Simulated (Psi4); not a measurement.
# C2H3O (vinyloxy radical) at UM06-2X/aug-cc-pVDZ

Aim: the vertical electron affinity of C2H3O (vinyloxy radical) at UM06-2X/aug-cc-pVDZ, from 2 runs. 

The calculation is run with Psi4 1.11.

## Step 1: The structure to begin with

The species is C2H3O (6 atoms), typed as a doublet with charge 0. SMILES: `C=C[O]`. Geometry: relaxed at PBE0-D4/def2-TZVP.

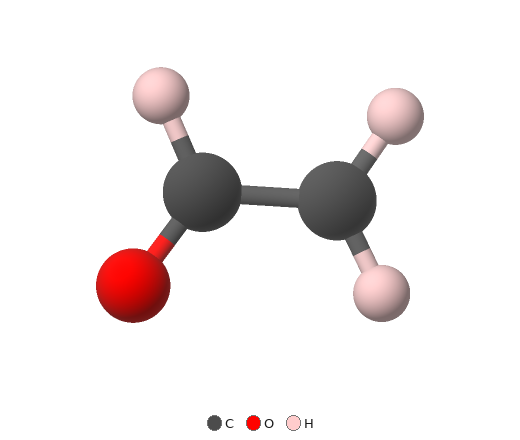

Viewed from a chosen angle; carbon dark grey, oxygen red, hydrogen pink.

## Step 2: Energy and gradient at UM06-2X/aug-cc-pVDZ

File calc.dat:

```
memory 1600 MB

molecule system {
  0 2
  C     -1.01213731     0.10544672    -0.90895827
  C      1.00382252    -0.10525775     0.85037676
  O      1.86119126    -2.14068175     1.55146515
  H     -1.84796318    -1.59644063    -1.68147831
  H     -1.72456406     1.93507955    -1.48834830
  H      1.79920824     1.68110036     1.58944864
  units au
  symmetry c1
  no_reorient
  no_com
}

set basis aug-cc-pVDZ
set reference uks
set puream true
set e_convergence 1e-09
set d_convergence 1e-08
set scf_type pk
set dft_radial_points 99
set dft_spherical_points 590
set maxiter 200

E, wfn = gradient('m06-2x', return_wfn=True)
oeprop(wfn, 'DIPOLE', 'QUADRUPOLE', 'MAYER_INDICES')
print_variables()
```

Command:

```
$ psi4 -i calc.dat -o calc.out -n 1
```

calc.out:

```text
Psi4 1.11 release

gradient() will perform analytic gradient computation.

   => Loading Basis Set <=

    Name: AUG-CC-PVDZ
    Role: ORBITAL
    Keyword: BASIS

         ---------------------------------------------------------
                                   SCF
                              UKS Reference
                        1 Threads,   1525 MiB Core
         ---------------------------------------------------------

  ==> Geometry <==

    Molecular point group: c1
    Full point group: C1

    Geometry (in Bohr), charge = 0, multiplicity = 2:

[... 141 lines left out ...]
   @UKS iter   2:  -153.02058345017036   -1.97862e-02   5.15777e-03 DIIS/ADIIS
[... 5 lines left out ...]
   @UKS iter   8:  -153.12366620198887   -4.50937e-07   2.10518e-06 DIIS
[... 5 lines left out ...]
  Energy and wave function converged.
[... 48 lines left out ...]
    Final Occupation by Irrep:
[... 14 lines left out ...]
    Empirical Dispersion Energy =           0.0000000000000000
[... 122 lines left out ...]
    Weights Tolerance      =       1.00E-15
[... 131 lines left out ...]
  "SCF TOTAL ENERGY"            =>    -153.123666379975
[... 5 lines left out ...]
  Array Variable Map:
  ----------------------------------------------------------------------------
  "CURRENT DIPOLE"              =>      -0.649903670013 ... -0.547291193868 1 by 3
  "CURRENT GRADIENT"            =>       0.004356256510 ... -0.000950321840 6 by 3
  "DFT TOTAL GRADIENT"          =>       0.004356256510 ... -0.000950321840 6 by 3
  "DIPOLE"                      =>      -0.649903670013 ... -0.547291193868 1 by 3
  "QUADRUPOLE"                  =>     -14.186806360257 ... -13.991784547146 1 by 6
  "SCF DIPOLE"                  =>      -0.649903670013 ... -0.547291193868 1 by 3
  "SCF TOTAL ENERGIES"          =>    -152.418153186358 ... -153.123666379975 1 by 14
  "SCF TOTAL GRADIENT"          =>       0.004356256510 ... -0.000950321840 6 by 3

    Psi4 run time: 0:00:42.30
```

Wall time 43 s (1 thread of Intel Xeon 6975P-C (Granite Rapids), shared host); peak memory 0.87 GiB.

## Step 3: The singlet anion at the same level

File input.json:

```json
{
  "schema_name": "qcschema_input",
  "schema_version": 1,
  "molecule": {
    "schema_name": "qcschema_molecule",
    "schema_version": 2,
    "symbols": ["C", "C", "O", "H", "H", "H"],
    "geometry": [-1.01213731, 0.10544672, -0.90895827, 1.00382252, -0.10525775, 0.85037676, 1.86119126, -2.14068175, 1.55146515, -1.84796318, -1.59644063, -1.68147831, -1.72456406, 1.93507955, -1.4883483, 1.79920824, 1.68110036, 1.58944864],
    "molecular_charge": -1,
    "molecular_multiplicity": 1,
    "fix_symmetry": "c1"
  },
  "driver": "gradient",
  "model": {
    "method": "m06-2x",
    "basis": "aug-cc-pVDZ"
  },
  "keywords": {
    "reference": "rks",
    "puream": true,
    "e_convergence": 1e-09,
    "d_convergence": 1e-08,
    "scf_type": "pk",
    "dft_radial_points": 99,
    "dft_spherical_points": 590,
    "scf_properties": ["MULLIKEN_CHARGES", "MAYER_INDICES", "QUADRUPOLE"]
  }
}
```

Command:

```
$ psi4 --qcschema input.json -n 1 --memory 1600MB
```

stdout:

```text
Psi4 1.11 release

gradient() will perform analytic gradient computation.

   => Loading Basis Set <=

    Name: AUG-CC-PVDZ
    Role: ORBITAL
    Keyword: BASIS

         ---------------------------------------------------------
                                   SCF
                              RKS Reference
                        1 Threads,   1525 MiB Core
         ---------------------------------------------------------

  ==> Geometry <==

    Molecular point group: c1
    Full point group: C1

    Geometry (in Bohr), charge = -1, multiplicity = 1:

[... 89 lines left out ...]
    Weights Tolerance      =       1.00E-15
[... 51 lines left out ...]
   @RKS iter   2:  -150.13476364417494    2.72334e+00   1.87036e-02 ADIIS/DIIS
[... 3 lines left out ...]
   @RKS iter   6:  -153.18324125252968   -3.01432e-04   8.99646e-05 DIIS
[... 3 lines left out ...]
   @RKS iter  10:  -153.18328932452818   -7.65420e-08   3.57913e-07 DIIS
[... 3 lines left out ...]
  Energy and wave function converged.
[... 35 lines left out ...]
    One-Electron Energy =                -339.6442300534833407
[... 3 lines left out ...]
    VV10 Nonlocal Energy =                  0.0000000000000000
[... 17 lines left out ...]
 Dipole Z            :          1.6514187           -1.5604870            0.0909317
[... 131 lines left out ...]
    Radial Scheme          =       TREUTLER
    Pruning Scheme         =           NONE
    Nuclear Scheme         =       TREUTLER

    Blocking Scheme        =         OCTREE
    BS radius alpha        =              1
    Pruning alpha          =              1
    Radial Points          =             99
    Spherical Points       =            590
    Total Points           =         338356
    Total Blocks           =           2443
    Max Points             =            256
    Max Functions          =             96
    Weights Tolerance      =       1.00E-15

  -Total Gradient:
     Atom            X                  Y                   Z
    ------   -----------------  -----------------  -----------------
       1       -0.019366578133    -0.012659734565    -0.017262011464
       2        0.050649850839    -0.015250074295     0.043980152076
       3       -0.031655843345     0.039963909669    -0.026746851408
       4        0.001888143194     0.004136113917     0.001753094071
       5        0.001974642712    -0.005727009288     0.001588327547
       6       -0.003496523614    -0.010455482062    -0.003318045555

	total time  =          4 seconds =       0.07 minutes

    Psi4 run time: 0:00:28.84
```

The result, in JSON:

```text
{
 "driver": "gradient",
 "model": {
  "method": "m06-2x",
  "basis": "aug-cc-pVDZ"
 },
 "success": true,
 "return_result": [-0.019366578132745803, -0.012659734564888156, -0.017262011463611216, 0.05064985083908108, -0.015250074295437177, 0.043980152076484584, -0.03165584334528204, 0.03996390966915331, -0.02674685140848687, 0.0018881431944083732, 0.004136113916652945, 0.0017530940709681725, 0.00197464271190664, -0.005727009287857195, 0.0015883275466573657, -0.003496523613567181, -0.010455482062452767, -0.0033180455546677166],
 "properties": {
  "calcinfo_nbasis": 96,
  "calcinfo_nmo": 96,
  "calcinfo_nalpha": 12,
  "calcinfo_nbeta": 12,
  "calcinfo_natom": 6,
  "nuclear_repulsion_energy": 63.81856520560131,
  "return_energy": -153.18328932640463,
  "return_gradient": [-0.019366578132745803, -0.012659734564888156, -0.017262011463611216, 0.05064985083908108, -0.015250074295437177, 0.043980152076484584, -0.03165584334528204, 0.03996390966915331, -0.02674685140848687, 0.0018881431944083732, 0.004136113916652945, 0.0017530940709681725, 0.00197464271190664, -0.005727009287857195, 0.0015883275466573657, -0.003496523613567181, -0.010455482062452767, -0.0033180455546677166],
  "scf_one_electron_energy": -339.64423005348334,
  "scf_two_electron_energy": 132.61886077106877,
  "scf_xc_energy": -9.976485249591375,
  "scf_dipole_moment": [0.09384408083095686, 0.3648623441214127, 0.09093170911624404],
  "scf_total_energy": -153.18328932640463,
  "scf_total_gradient": [-0.019366578132745803, -0.012659734564888156, -0.017262011463611216, 0.05064985083908108, -0.015250074295437177, 0.043980152076484584, -0.03165584334528204, 0.03996390966915331, -0.02674685140848687, 0.0018881431944083732, 0.004136113916652945, 0.0017530940709681725, 0.00197464271190664, -0.005727009287857195, 0.0015883275466573657, -0.003496523613567181, -0.010455482062452767, -0.0033180455546677166],
  "scf_iterations": 13
 }
}
```

It took 30 s on 1 thread of Intel Xeon 6975P-C (Granite Rapids), shared host; peak memory 0.87 GiB.

## Step 4: Results

At UM06-2X/aug-cc-pVDZ:

| quantity | value |
| --- | --- |
| doublet C2H3O: total energy | -153.12367 Eh |
| doublet C2H3O: dipole moment | 3.13 D |
| doublet C2H3O: HOMO energy (highest over α and β) | -8.88 eV |
| doublet C2H3O: LUMO energy (lowest over α and β) | -2.67 eV |
| doublet C2H3O: ⟨S²⟩ | 0.770 |
| doublet C2H3O: largest force on an atom | 0.330 eV/Å |
| singlet anion: total energy | -153.18329 Eh |
| singlet anion: HOMO energy | -0.53 eV |
| singlet anion: LUMO energy | 3.38 eV |
| singlet anion: HOMO–LUMO gap | 3.92 eV |
| singlet anion: largest force on an atom | 3.537 eV/Å |
| vertical electron affinity (to the singlet anion) | 1.622 eV |

At fixed nuclei the extra electron is bound by 1.62 eV (37 kcal/mol). The largest force (doublet C2H3O) is 0.33 eV/Å: the shape isn't a stationary point for this species at this level. Mulliken charges (singlet anion) run from -0.67 on O3 to +0.79 on C2; in a basis this large or diffuse they mean little.
